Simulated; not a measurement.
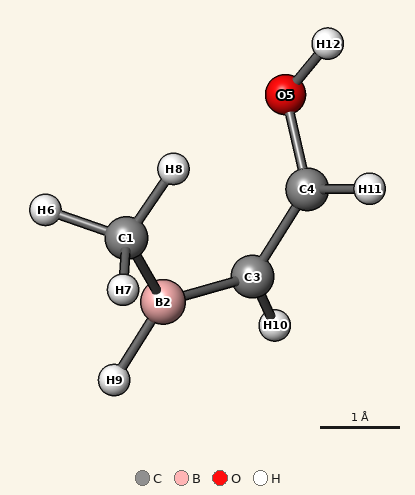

The input geometry (ball-and-stick view, seen at a tilt; atoms are numbered from 1 in the order of the input).

# Molecular dynamics of C₃H₇BO (part 1 of 3)

System: C₃H₇BO.
Method: RKS PBE0-D4/cc-pVDZ.

It belongs to a series of runs on one base structure; here: dynamics from the highest image of the converged band. Figures and captions count atoms from 1; the log counts them from 0 in places.

## The program's output
```
Engine: dft, x86_64-unknown-linux-gnu
Functional definition: PBE0
  parameter a = 0.25
  parameter kappa = 0.804
  parameter beta = 0.06672455060314922
  exchange = (1 - a)*pbe_x(kappa = kappa, mu = beta*pi^2/3) + a*exact_x
  correlation = pbe_c(beta = beta)
1117 factors; integrals over basis functions are off by at most 3.8e-4 eV
mean field evaluation 1: about -5930.2330 eV, gradient 5.9e1 eV
mean field evaluation 2: about -5913.6269 eV, gradient 9.3e1 eV
mean field evaluation 4: about -5938.8688 eV, gradient 7.6e0 eV
mean field evaluation 8: about -5939.0238 eV, gradient 2.4e-1 eV
mean field evaluation 16: about -5939.0239 eV, gradient 4.3e-5 eV
mean field -5939.02393001 eV, -218.2551038130 hartree, gradient 4.3e-5 eV, S^2 0.000000; 0 other end points of the search recorded, 0 dependent functions left out
the calculation of the forces begins
reference -5939.02395659 eV, -218.2551047897 hartree; 19, 19 occupied and 86, 86 virtual orbitals, 1117 factors
md step     0: t =     0.00 fs  T =   100.0 K  F+E_penalty+E_count = -5939.19806581 eV  E_kin = 0.129260 eV  conserved = -5939.06880581 eV  (30 SCF iters)
these checks for a lower state are left out or cut short: starts, cluster_reference, orbital_swaps, neighbouring_geometries, increment
1117 factors; integrals over basis functions are off by at most 3.7e-4 eV
mean field -5939.02188923 eV, -218.2550288156 hartree, gradient 2.5e-5 eV, S^2 0.000000; 0 other end points of the search recorded, 0 dependent functions left out
the calculation of the forces begins
reference -5939.02191585 eV, -218.2550297937 hartree; 19, 19 occupied and 86, 86 virtual orbitals, 1117 factors
md step     1: t =     0.50 fs  T =    98.5 K  F+E_penalty+E_count = -5939.19607963 eV  E_kin = 0.127305 eV  conserved = -5939.06877457 eV  (30 SCF iters)
[... from here on the SCF iterations and repeated set-up lines of each step are left out, up to the last step ...]
md step     2: t =     1.00 fs  T =    94.3 K  F+E_penalty+E_count = -5939.19055151 eV  E_kin = 0.121857 eV  conserved = -5939.06869488 eV  (29 SCF iters)
md step     3: t =     1.50 fs  T =    88.3 K  F+E_penalty+E_count = -5939.18271894 eV  E_kin = 0.114128 eV  conserved = -5939.06859060 eV  (30 SCF iters)
md step     4: t =     2.00 fs  T =    81.8 K  F+E_penalty+E_count = -5939.17420657 eV  E_kin = 0.105714 eV  conserved = -5939.06849291 eV  (29 SCF iters)
md step     5: t =     2.50 fs  T =    75.9 K  F+E_penalty+E_count = -5939.16654212 eV  E_kin = 0.098113 eV  conserved = -5939.06842879 eV  (29 SCF iters)
md step     6: t =     3.00 fs  T =    71.4 K  F+E_penalty+E_count = -5939.16074078 eV  E_kin = 0.092331 eV  conserved = -5939.06840971 eV  (29 SCF iters)
md step     7: t =     3.50 fs  T =    68.6 K  F+E_penalty+E_count = -5939.15712403 eV  E_kin = 0.088696 eV  conserved = -5939.06842775 eV  (29 SCF iters)
md step     8: t =     4.00 fs  T =    67.3 K  F+E_penalty+E_count = -5939.15543718 eV  E_kin = 0.086976 eV  conserved = -5939.06846097 eV  (29 SCF iters)
md step     9: t =     4.50 fs  T =    67.1 K  F+E_penalty+E_count = -5939.15519558 eV  E_kin = 0.086714 eV  conserved = -5939.06848205 eV  (29 SCF iters)
md step    10: t =     5.00 fs  T =    67.8 K  F+E_penalty+E_count = -5939.15610321 eV  E_kin = 0.087632 eV  conserved = -5939.06847141 eV  (30 SCF iters)
md step    11: t =     5.50 fs  T =    69.6 K  F+E_penalty+E_count = -5939.15835784 eV  E_kin = 0.089933 eV  conserved = -5939.06842443 eV  (29 SCF iters)
md step    12: t =     6.00 fs  T =    73.0 K  F+E_penalty+E_count = -5939.16272676 eV  E_kin = 0.094375 eV  conserved = -5939.06835225 eV  (28 SCF iters)
md step    13: t =     6.50 fs  T =    79.0 K  F+E_penalty+E_count = -5939.17037713 eV  E_kin = 0.102101 eV  conserved = -5939.06827636 eV  (28 SCF iters)
md step    14: t =     7.00 fs  T =    88.4 K  F+E_penalty+E_count = -5939.18254245 eV  E_kin = 0.114323 eV  conserved = -5939.06821994 eV  (28 SCF iters)
md step    15: t =     7.50 fs  T =   102.1 K  F+E_penalty+E_count = -5939.20015976 eV  E_kin = 0.131960 eV  conserved = -5939.06819943 eV  (29 SCF iters)
md step    16: t =     8.00 fs  T =   120.2 K  F+E_penalty+E_count = -5939.22360796 eV  E_kin = 0.155388 eV  conserved = -5939.06822006 eV  (28 SCF iters)
md step    17: t =     8.50 fs  T =   142.6 K  F+E_penalty+E_count = -5939.25262249 eV  E_kin = 0.184347 eV  conserved = -5939.06827507 eV  (28 SCF iters)
md step    18: t =     9.00 fs  T =   168.7 K  F+E_penalty+E_count = -5939.28639326 eV  E_kin = 0.218043 eV  conserved = -5939.06835012 eV  (34 SCF iters)
md step    19: t =     9.50 fs  T =   197.6 K  F+E_penalty+E_count = -5939.32378958 eV  E_kin = 0.255362 eV  conserved = -5939.06842791 eV  (34 SCF iters)
md step    20: t =    10.00 fs  T =   228.3 K  F+E_penalty+E_count = -5939.36363452 eV  E_kin = 0.295142 eV  conserved = -5939.06849295 eV  (30 SCF iters, 3 dispersion substeps)
md step    21: t =    10.50 fs  T =   260.3 K  F+E_penalty+E_count = -5939.40495077 eV  E_kin = 0.336415 eV  conserved = -5939.06853556 eV  (34 SCF iters, 3 dispersion substeps)
md step    22: t =    11.00 fs  T =   292.9 K  F+E_penalty+E_count = -5939.44711589 eV  E_kin = 0.378561 eV  conserved = -5939.06855469 eV  (34 SCF iters, 3 dispersion substeps)
md step    23: t =    11.50 fs  T =   326.0 K  F+E_penalty+E_count = -5939.48988516 eV  E_kin = 0.421327 eV  conserved = -5939.06855782 eV  (34 SCF iters, 3 dispersion substeps)
md step    24: t =    12.00 fs  T =   359.5 K  F+E_penalty+E_count = -5939.53327625 eV  E_kin = 0.464716 eV  conserved = -5939.06856010 eV  (34 SCF iters, 3 dispersion substeps)
md step    25: t =    12.50 fs  T =   393.6 K  F+E_penalty+E_count = -5939.57734667 eV  E_kin = 0.508768 eV  conserved = -5939.06857825 eV  (34 SCF iters, 3 dispersion substeps)
md step    26: t =    13.00 fs  T =   428.1 K  F+E_penalty+E_count = -5939.62194805 eV  E_kin = 0.553325 eV  conserved = -5939.06862340 eV  (33 SCF iters, 3 dispersion substeps)
md step    27: t =    13.50 fs  T =   462.5 K  F+E_penalty+E_count = -5939.66656248 eV  E_kin = 0.597866 eV  conserved = -5939.06869616 eV  (34 SCF iters, 3 dispersion substeps)
md step    28: t =    14.00 fs  T =   496.3 K  F+E_penalty+E_count = -5939.71029824 eV  E_kin = 0.641513 eV  conserved = -5939.06878572 eV  (34 SCF iters, 3 dispersion substeps)
md step    29: t =    14.50 fs  T =   528.5 K  F+E_penalty+E_count = -5939.75205196 eV  E_kin = 0.683177 eV  conserved = -5939.06887484 eV  (34 SCF iters, 3 dispersion substeps)
md step    30: t =    15.00 fs  T =   558.4 K  F+E_penalty+E_count = -5939.79076143 eV  E_kin = 0.721814 eV  conserved = -5939.06894773 eV  (34 SCF iters, 3 dispersion substeps)
md step    31: t =    15.50 fs  T =   585.4 K  F+E_penalty+E_count = -5939.82563481 eV  E_kin = 0.756639 eV  conserved = -5939.06899559 eV  (33 SCF iters, 3 dispersion substeps)
md step    32: t =    16.00 fs  T =   609.0 K  F+E_penalty+E_count = -5939.85627065 eV  E_kin = 0.787253 eV  conserved = -5939.06901802 eV  (33 SCF iters, 3 dispersion substeps)
md step    33: t =    16.50 fs  T =   629.5 K  F+E_penalty+E_count = -5939.88264974 eV  E_kin = 0.813629 eV  conserved = -5939.06902120 eV  (32 SCF iters, 3 dispersion substeps)
md step    34: t =    17.00 fs  T =   646.8 K  F+E_penalty+E_count = -5939.90503347 eV  E_kin = 0.836020 eV  conserved = -5939.06901308 eV  (32 SCF iters, 3 dispersion substeps)
md step    35: t =    17.50 fs  T =   661.3 K  F+E_penalty+E_count = -5939.92382461 eV  E_kin = 0.854822 eV  conserved = -5939.06900239 eV  (32 SCF iters, 3 dispersion substeps)
md step    36: t =    18.00 fs  T =   673.4 K  F+E_penalty+E_count = -5939.93941999 eV  E_kin = 0.870423 eV  conserved = -5939.06899748 eV  (32 SCF iters, 3 dispersion substeps)
md step    37: t =    18.50 fs  T =   683.2 K  F+E_penalty+E_count = -5939.95206960 eV  E_kin = 0.883064 eV  conserved = -5939.06900601 eV  (32 SCF iters, 3 dispersion substeps)
md step    38: t =    19.00 fs  T =   690.6 K  F+E_penalty+E_count = -5939.96175265 eV  E_kin = 0.892720 eV  conserved = -5939.06903293 eV  (32 SCF iters, 3 dispersion substeps)
md step    39: t =    19.50 fs  T =   695.5 K  F+E_penalty+E_count = -5939.96810044 eV  E_kin = 0.899022 eV  conserved = -5939.06907824 eV  (28 SCF iters, 3 dispersion substeps)
md step    40: t =    20.00 fs  T =   697.3 K  F+E_penalty+E_count = -5939.97040318 eV  E_kin = 0.901268 eV  conserved = -5939.06913504 eV  (32 SCF iters, 3 dispersion substeps)
md step    41: t =    20.50 fs  T =   695.1 K  F+E_penalty+E_count = -5939.96772902 eV  E_kin = 0.898540 eV  conserved = -5939.06918946 eV  (32 SCF iters, 3 dispersion substeps)
md step    42: t =    21.00 fs  T =   688.5 K  F+E_penalty+E_count = -5939.95915521 eV  E_kin = 0.889932 eV  conserved = -5939.06922293 eV  (31 SCF iters, 3 dispersion substeps)
md step    43: t =    21.50 fs  T =   676.8 K  F+E_penalty+E_count = -5939.94407345 eV  E_kin = 0.874857 eV  conserved = -5939.06921694 eV  (31 SCF iters, 3 dispersion substeps)
md step    44: t =    22.00 fs  T =   660.2 K  F+E_penalty+E_count = -5939.92249083 eV  E_kin = 0.853331 eV  conserved = -5939.06915956 eV  (30 SCF iters, 3 dispersion substeps)
md step    45: t =    22.50 fs  T =   639.2 K  F+E_penalty+E_count = -5939.89522428 eV  E_kin = 0.826173 eV  conserved = -5939.06905136 eV  (32 SCF iters, 3 dispersion substeps)
md step    46: t =    23.00 fs  T =   615.0 K  F+E_penalty+E_count = -5939.86389611 eV  E_kin = 0.794988 eV  conserved = -5939.06890823 eV  (32 SCF iters, 3 dispersion substeps)
md step    47: t =    23.50 fs  T =   589.5 K  F+E_penalty+E_count = -5939.83069251 eV  E_kin = 0.761935 eV  conserved = -5939.06875735 eV  (32 SCF iters, 3 dispersion substeps)
md step    48: t =    24.00 fs  T =   564.2 K  F+E_penalty+E_count = -5939.79794444 eV  E_kin = 0.729317 eV  conserved = -5939.06862786 eV  (32 SCF iters, 3 dispersion substeps)
md step    49: t =    24.50 fs  T =   540.9 K  F+E_penalty+E_count = -5939.76767756 eV  E_kin = 0.699139 eV  conserved = -5939.06853895 eV  (32 SCF iters, 3 dispersion substeps)
md step    50: t =    25.00 fs  T =   520.5 K  F+E_penalty+E_count = -5939.74131029 eV  E_kin = 0.672817 eV  conserved = -5939.06849283 eV  (32 SCF iters, 3 dispersion substeps)
md step    51: t =    25.50 fs  T =   503.7 K  F+E_penalty+E_count = -5939.71961481 eV  E_kin = 0.651140 eV  conserved = -5939.06847445 eV  (31 SCF iters, 3 dispersion substeps)
md step    52: t =    26.00 fs  T =   490.9 K  F+E_penalty+E_count = -5939.70293647 eV  E_kin = 0.634475 eV  conserved = -5939.06846126 eV  (32 SCF iters, 3 dispersion substeps)
md step    53: t =    26.50 fs  T =   482.1 K  F+E_penalty+E_count = -5939.69153780 eV  E_kin = 0.623104 eV  conserved = -5939.06843386 eV  (32 SCF iters, 3 dispersion substeps)
md step    54: t =    27.00 fs  T =   477.7 K  F+E_penalty+E_count = -5939.68589376 eV  E_kin = 0.617509 eV  conserved = -5939.06838517 eV  (31 SCF iters, 3 dispersion substeps)
md step    55: t =    27.50 fs  T =   478.5 K  F+E_penalty+E_count = -5939.68680277 eV  E_kin = 0.618480 eV  conserved = -5939.06832233 eV  (32 SCF iters, 3 dispersion substeps)
md step    56: t =    28.00 fs  T =   485.1 K  F+E_penalty+E_count = -5939.69527892 eV  E_kin = 0.627016 eV  conserved = -5939.06826258 eV  (31 SCF iters, 3 dispersion substeps)
md step    57: t =    28.50 fs  T =   498.3 K  F+E_penalty+E_count = -5939.71228511 eV  E_kin = 0.644059 eV  conserved = -5939.06822645 eV  (28 SCF iters, 3 dispersion substeps)
md step    58: t =    29.00 fs  T =   518.5 K  F+E_penalty+E_count = -5939.73841524 eV  E_kin = 0.670185 eV  conserved = -5939.06822989 eV  (31 SCF iters, 3 dispersion substeps)
md step    59: t =    29.50 fs  T =   545.7 K  F+E_penalty+E_count = -5939.77364042 eV  E_kin = 0.705360 eV  conserved = -5939.06828009 eV  (31 SCF iters, 3 dispersion substeps)
md step    60: t =    30.00 fs  T =   579.3 K  F+E_penalty+E_count = -5939.81719578 eV  E_kin = 0.748823 eV  conserved = -5939.06837321 eV  (31 SCF iters, 3 dispersion substeps)
md step    61: t =    30.50 fs  T =   618.2 K  F+E_penalty+E_count = -5939.86764104 eV  E_kin = 0.799145 eV  conserved = -5939.06849581 eV  (31 SCF iters, 3 dispersion substeps)
md step    62: t =    31.00 fs  T =   661.0 K  F+E_penalty+E_count = -5939.92307438 eV  E_kin = 0.854446 eV  conserved = -5939.06862841 eV  (31 SCF iters, 3 dispersion substeps)
md step    63: t =    31.50 fs  T =   706.1 K  F+E_penalty+E_count = -5939.98143849 eV  E_kin = 0.912687 eV  conserved = -5939.06875140 eV  (31 SCF iters, 3 dispersion substeps)
md step    64: t =    32.00 fs  T =   752.0 K  F+E_penalty+E_count = -5940.04082824 eV  E_kin = 0.971977 eV  conserved = -5939.06885109 eV  (31 SCF iters, 3 dispersion substeps)
md step    65: t =    32.50 fs  T =   797.5 K  F+E_penalty+E_count = -5940.09970778 eV  E_kin = 1.030784 eV  conserved = -5939.06892329 eV  (31 SCF iters, 3 dispersion substeps)
md step    66: t =    33.00 fs  T =   841.7 K  F+E_penalty+E_count = -5940.15697847 eV  E_kin = 1.088005 eV  conserved = -5939.06897382 eV  (31 SCF iters, 3 dispersion substeps)
md step    67: t =    33.50 fs  T =   884.2 K  F+E_penalty+E_count = -5940.21189273 eV  E_kin = 1.142878 eV  conserved = -5939.06901498 eV  (31 SCF iters, 3 dispersion substeps)
md step    68: t =    34.00 fs  T =   924.3 K  F+E_penalty+E_count = -5940.26386860 eV  E_kin = 1.194809 eV  conserved = -5939.06905985 eV  (31 SCF iters, 3 dispersion substeps)
md step    69: t =    34.50 fs  T =   961.8 K  F+E_penalty+E_count = -5940.31229463 eV  E_kin = 1.243179 eV  conserved = -5939.06911599 eV  (31 SCF iters, 3 dispersion substeps)
md step    70: t =    35.00 fs  T =   995.8 K  F+E_penalty+E_count = -5940.35641594 eV  E_kin = 1.287234 eV  conserved = -5939.06918201 eV  (30 SCF iters, 3 dispersion substeps)
md step    71: t =    35.50 fs  T =  1025.9 K  F+E_penalty+E_count = -5940.39535416 eV  E_kin = 1.326106 eV  conserved = -5939.06924807 eV  (30 SCF iters, 3 dispersion substeps)
md step    72: t =    36.00 fs  T =  1051.3 K  F+E_penalty+E_count = -5940.42825345 eV  E_kin = 1.358954 eV  conserved = -5939.06929994 eV  (31 SCF iters, 3 dispersion substeps)
md step    73: t =    36.50 fs  T =  1071.6 K  F+E_penalty+E_count = -5940.45449140 eV  E_kin = 1.385167 eV  conserved = -5939.06932422 eV  (31 SCF iters, 3 dispersion substeps)
md step    74: t =    37.00 fs  T =  1086.6 K  F+E_penalty+E_count = -5940.47386951 eV  E_kin = 1.404555 eV  conserved = -5939.06931417 eV  (30 SCF iters, 3 dispersion substeps)
md step    75: t =    37.50 fs  T =  1096.6 K  F+E_penalty+E_count = -5940.48670467 eV  E_kin = 1.417433 eV  conserved = -5939.06927133 eV  (31 SCF iters, 3 dispersion substeps)
md step    76: t =    38.00 fs  T =  1102.1 K  F+E_penalty+E_count = -5940.49379313 eV  E_kin = 1.424589 eV  conserved = -5939.06920416 eV  (28 SCF iters, 3 dispersion substeps)
md step    77: t =    38.50 fs  T =  1104.1 K  F+E_penalty+E_count = -5940.49626971 eV  E_kin = 1.427145 eV  conserved = -5939.06912454 eV  (30 SCF iters, 3 dispersion substeps)
md step    78: t =    39.00 fs  T =  1103.5 K  F+E_penalty+E_count = -5940.49541884 eV  E_kin = 1.426376 eV  conserved = -5939.06904326 eV  (31 SCF iters, 3 dispersion substeps)
md step    79: t =    39.50 fs  T =  1101.3 K  F+E_penalty+E_count = -5940.49249697 eV  E_kin = 1.423528 eV  conserved = -5939.06896888 eV  (31 SCF iters, 3 dispersion substeps)
md step    80: t =    40.00 fs  T =  1098.3 K  F+E_penalty+E_count = -5940.48859563 eV  E_kin = 1.419689 eV  conserved = -5939.06890703 eV  (31 SCF iters, 3 dispersion substeps)
md step    81: t =    40.50 fs  T =  1095.2 K  F+E_penalty+E_count = -5940.48455208 eV  E_kin = 1.415691 eV  conserved = -5939.06886153 eV  (31 SCF iters, 3 dispersion substeps)
md step    82: t =    41.00 fs  T =  1092.4 K  F+E_penalty+E_count = -5940.48089570 eV  E_kin = 1.412061 eV  conserved = -5939.06883421 eV  (31 SCF iters, 3 dispersion substeps)
md step    83: t =    41.50 fs  T =  1090.1 K  F+E_penalty+E_count = -5940.47783235 eV  E_kin = 1.409009 eV  conserved = -5939.06882324 eV  (31 SCF iters, 3 dispersion substeps)
md step    84: t =    42.00 fs  T =  1088.1 K  F+E_penalty+E_count = -5940.47528973 eV  E_kin = 1.406468 eV  conserved = -5939.06882138 eV  (31 SCF iters, 3 dispersion substeps)
md step    85: t =    42.50 fs  T =  1086.4 K  F+E_penalty+E_count = -5940.47305111 eV  E_kin = 1.404235 eV  conserved = -5939.06881565 eV  (31 SCF iters, 3 dispersion substeps)
md step    86: t =    43.00 fs  T =  1084.8 K  F+E_penalty+E_count = -5940.47097576 eV  E_kin = 1.402185 eV  conserved = -5939.06879124 eV  (31 SCF iters, 3 dispersion substeps)
md step    87: t =    43.50 fs  T =  1083.5 K  F+E_penalty+E_count = -5940.46923995 eV  E_kin = 1.400501 eV  conserved = -5939.06873925 eV  (31 SCF iters, 3 dispersion substeps)
md step    88: t =    44.00 fs  T =  1082.9 K  F+E_penalty+E_count = -5940.46848115 eV  E_kin = 1.399818 eV  conserved = -5939.06866349 eV  (31 SCF iters, 3 dispersion substeps)
md step    89: t =    44.50 fs  T =  1084.0 K  F+E_penalty+E_count = -5940.46974136 eV  E_kin = 1.401159 eV  conserved = -5939.06858208 eV  (30 SCF iters, 3 dispersion substeps)
md step    90: t =    45.00 fs  T =  1087.5 K  F+E_penalty+E_count = -5940.47419169 eV  E_kin = 1.405671 eV  conserved = -5939.06852077 eV  (31 SCF iters, 3 dispersion substeps)
md step    91: t =    45.50 fs  T =  1094.1 K  F+E_penalty+E_count = -5940.48273905 eV  E_kin = 1.414238 eV  conserved = -5939.06850078 eV  (31 SCF iters, 3 dispersion substeps)
md step    92: t =    46.00 fs  T =  1104.1 K  F+E_penalty+E_count = -5940.49569312 eV  E_kin = 1.427164 eV  conserved = -5939.06852936 eV  (30 SCF iters, 3 dispersion substeps)
md step    93: t =    46.50 fs  T =  1117.2 K  F+E_penalty+E_count = -5940.51264865 eV  E_kin = 1.444053 eV  conserved = -5939.06859609 eV  (30 SCF iters, 3 dispersion substeps)
md step    94: t =    47.00 fs  T =  1132.6 K  F+E_penalty+E_count = -5940.53263769 eV  E_kin = 1.463960 eV  conserved = -5939.06867753 eV  (30 SCF iters, 3 dispersion substeps)
md step    95: t =    47.50 fs  T =  1149.4 K  F+E_penalty+E_count = -5940.55448102 eV  E_kin = 1.485734 eV  conserved = -5939.06874747 eV  (28 SCF iters, 3 dispersion substeps)
md step    96: t =    48.00 fs  T =  1167.0 K  F+E_penalty+E_count = -5940.57718733 eV  E_kin = 1.508400 eV  conserved = -5939.06878692 eV  (30 SCF iters, 3 dispersion substeps)
```

The PBE0-D4/cc-pVDZ dynamics run behind this (12 atoms in its input) took 5.4 min (wall time) on 2 threads of AMD EPYC 9R14 (Zen 4), with a peak memory of 0.23 GiB. The command was `dft run input.yaml --threads 2 --pin off --max-ram 3072MiB --backend cpu --events-out ev --progress --plain --runs-dir out`. The host was shared, so the time is rough. The program was a development build.
